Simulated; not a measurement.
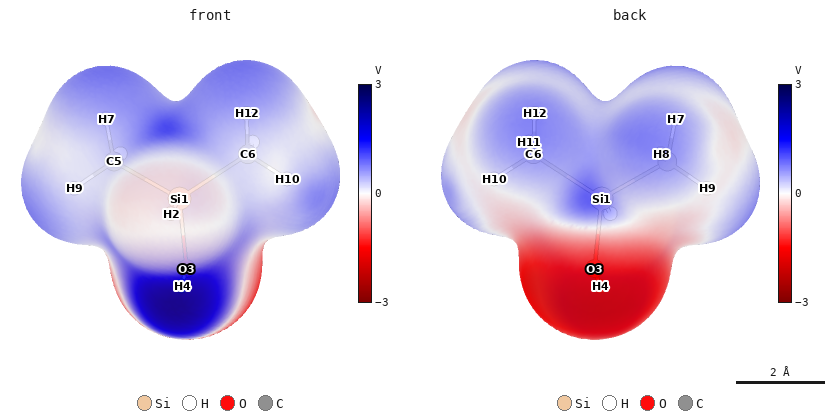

The picture shows: C2H8OSi. The molecular electrostatic potential painted on the density surface at 0.002 e/bohr³, seen from the front and from behind; red is negative and blue positive.

Not at a stationary point (largest force 1.4 eV/Å).

These are results of RKS PBE0/6-31G* in the program, not measurements.

```xyz
12

Si    0.0769   -0.3405   -0.3378
H     0.8224   -0.5466   -1.5630
O    -0.6122   -1.8676   -0.3518
H    -0.1870   -2.1675   -1.1696
C     1.1891   -0.0626    1.1399
C    -1.1888    1.0288   -0.4955
H     1.7611    0.8681    1.0339
H     0.6009    0.0149    2.0623
H     1.9006   -0.8859    1.2644
H    -1.9357    0.7895   -1.2615
H    -1.7182    1.1915    0.4527
H    -0.7092    1.9778   -0.7738
```

Question: Where is the surface potential most negative and most positive?

Answer: The most negative region (about −1.8 V) lies over O3, the most positive (about +2.2 V) over H4. O3 is a likely acceptor of a hydrogen bond.

Time and hardware: the PBE0/6-31G* relaxation behind this (12 atoms in its input) needed 13 s on 2 threads of Arm Neoverse V2, with a peak memory of 0.16 GiB. The host was shared, so the time is rough. The program was a development build.
